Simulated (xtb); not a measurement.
**[WHO4]− ([WO3(OH)]-): GFN1-xTB**

Aim: the vertical ionisation energy of [WHO4]− ([WO3(OH)]-) at GFN1-xTB, from 2 runs. 

The results are computed with xtb 6.7.1.

4 further runs of the same task are left out: 4 set aside as unsound or not needed.

## (1) The system as given

The species is [WHO4]− (6 atoms), meant as a singlet with charge -1. SMILES: `[O]=[W-](=[O])(=[O])[OH]`. Geometry: a GFN2-xTB relaxation, a rough one for these elements and not checked as a minimum.

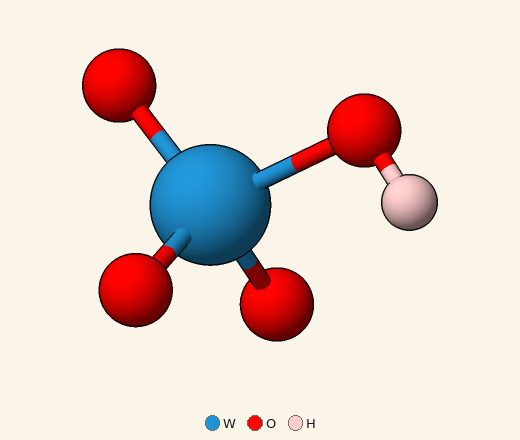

The structure, seen from a chosen angle (tungsten blue, oxygen red, hydrogen pink).

## (2) Energy and forces at GFN1-xTB

Contents of input.inp:

```
$chrg -1
$spin 0
$end
```

Contents of input.xyz:

```xyz
6
HO4W
W      0.20018000     0.34234000     0.34718000
O      0.17664000     0.34228000     2.06485000
O      1.77692000     0.22474000    -0.33116000
O     -0.68400000     1.63447000    -0.36636000
O     -0.74455000    -1.31268000    -0.37280000
H     -0.72519000    -1.23115000    -1.34171000
```

Run with:

```
$ xtb input.xyz --grad --gfn 1 --json --input input.inp > input.out
```

Output, cut to the lines that bear on the results:

```text
* xtb version 6.7.1
[...]
          :  # basis functions                  28          :
[...]
          :  # electrons                        32          :
[...]
          :  Hamiltonian                  GFN1-xTB          :
[...]
          :  net charge                         -1          :
          :  unpaired electrons                  0          :
[...]
   *** convergence criteria satisfied after 10 iterations ***
[...]
         ::                     SUMMARY                     ::
         :::::::::::::::::::::::::::::::::::::::::::::::::::::
         :: total energy             -22.080173295621 Eh    ::
         :: gradient norm              0.058745390968 Eh/a0 ::
         :: HOMO-LUMO gap              6.196301061324 eV    ::
         ::.................................................::
         :: SCC energy               -22.188574240159 Eh    ::
         :: -> electrostatic           0.447902080915 Eh    ::
         :: repulsion energy           0.110080908173 Eh    ::
         :: dispersion energy         -0.001679963636 Eh    ::
         :: halogen bond corr.         0.000000000000 Eh    ::
         :: add. restraining           0.000000000000 Eh    ::
         :: total charge              -1.000000000000 e     ::
         :::::::::::::::::::::::::::::::::::::::::::::::::::::
[...]
        16        2.0000           -0.2357738              -6.4157 (HOMO)
        17                         -0.0080639              -0.2194 (LUMO)
[...]
     #   Z sym  total        # sym  WBO       # sym  WBO       # sym  WBO
 ---------------------------------------------------------------------------
     1  74      6.116 --     2      1.761     4      1.757     3      1.757
                             5      0.816
     2   8      1.981 --     1      1.761
     3   8      1.980 --     1      1.757
     4   8      1.980 --     1      1.757
     5   8      1.799 --     6      0.885     1      0.816
     6   1      0.924 --     5      0.885
 ---------------------------------------------------------------------------
[...]
          | TOTAL ENERGY              -22.080173295621 Eh   |
          | GRADIENT NORM               0.058745390968 Eh/α |
          | HOMO-LUMO GAP               6.196301061324 eV   |
           -------------------------------------------------
[...]
```

Standard error:

```text
normal termination of xtb
```

It took 0.026 s on 1 thread of Arm Neoverse N1, shared host.

## (3) Doublet neutral WHO4

Contents of struc.tmol:

```
$coord
      0.378285375628      0.646928841504      0.656075115948  w
      0.333801222654      0.646815457937      3.902000988434  o
      3.357892145370      0.424697049248     -0.625801703431  o
     -1.292572669244      3.088700658917     -0.692320063018  o
     -1.406995586090     -2.480605689274     -0.704489899260  o
     -1.370410488317     -2.326536318333     -2.535464438672  h
$end
```

Run with:

```
$ xtb struc.tmol -c 0 --uhf 1 --json --gfn 1 --grad > struc.out 2> xtb.err
```

Output, cut to the lines that bear on the results:

```text
* xtb version 6.7.1
[...]
          :  # basis functions                  28          :
[...]
          :  # electrons                        31          :
[...]
          :  Hamiltonian                  GFN1-xTB          :
[...]
          :  net charge                          0          :
          :  unpaired electrons                  1          :
[...]
   *** convergence criteria satisfied after 16 iterations ***
[...]
         ::                     SUMMARY                     ::
         :::::::::::::::::::::::::::::::::::::::::::::::::::::
         :: total energy             -21.713371291754 Eh    ::
         :: gradient norm              0.092181082025 Eh/a0 ::
         :: HOMO-LUMO gap              6.852251239870 eV    ::
         ::.................................................::
         :: SCC energy               -21.821772236288 Eh    ::
         :: -> electrostatic           0.272775322417 Eh    ::
         :: repulsion energy           0.110080908169 Eh    ::
         :: dispersion energy         -0.001679963636 Eh    ::
         :: halogen bond corr.         0.000000000000 Eh    ::
         :: add. restraining           0.000000000000 Eh    ::
         :: total charge               0.000000000000 e     ::
         :::::::::::::::::::::::::::::::::::::::::::::::::::::
[...]
        16        1.1457           -0.4963268             -13.5057 (HOMO)
        17                         -0.2445112              -6.6535 (LUMO)
[...]
     #   Z sym  total        # sym  WBO       # sym  WBO       # sym  WBO
 ---------------------------------------------------------------------------
     1  74      5.627 --     2      1.578     4      1.571     3      1.568
                             5      0.885
     2   8      1.915 --     1      1.578     3      0.153     4      0.152
     3   8      1.908 --     1      1.568     4      0.156     2      0.153
     4   8      1.910 --     1      1.571     3      0.156     2      0.152
     5   8      1.821 --     1      0.885     6      0.851
     6   1      0.884 --     5      0.851
 ---------------------------------------------------------------------------
[...]
          | TOTAL ENERGY              -21.713371291754 Eh   |
          | GRADIENT NORM               0.092181082025 Eh/α |
          | HOMO-LUMO GAP               6.852251239870 eV   |
           -------------------------------------------------
[...]
```

Standard error:

```text
normal termination of xtb
```

Wall time 0.03 s (1 thread of Arm Neoverse N1, shared host).

## (4) Summary of results

At GFN1-xTB:

| quantity | value |
| --- | --- |
| singlet [WHO4]−: total energy | -22.08017 Eh |
| singlet [WHO4]−: HOMO energy | -6.42 eV |
| singlet [WHO4]−: LUMO energy | -0.22 eV |
| singlet [WHO4]−: HOMO–LUMO gap | 6.20 eV |
| singlet [WHO4]−: dispersion energy | -4.41 kJ/mol |
| singlet [WHO4]−: largest force on an atom | 2.180 eV/Å |
| doublet neutral WHO4: total energy | -21.71337 Eh |
| doublet neutral WHO4: dipole moment | 2.49 D |
| doublet neutral WHO4: HOMO energy (partly filled) | -13.51 eV |
| doublet neutral WHO4: LUMO energy | -6.65 eV |
| doublet neutral WHO4: dispersion energy | -4.41 kJ/mol |
| doublet neutral WHO4: largest force on an atom | 3.434 eV/Å |
| vertical detachment energy (to the doublet neutral) | 9.981 eV |

In words: Removing an electron at fixed nuclei costs 9.98 eV (230 kcal/mol). The largest force (singlet [WHO4]−) is 2.18 eV/Å: the shape isn't a stationary point for this species at this level. No empirical shift is applied, and without it xTB methods put this difference several eV too high. Mulliken charges (singlet [WHO4]−) run from -0.82 on O4 to +1.93 on W1.
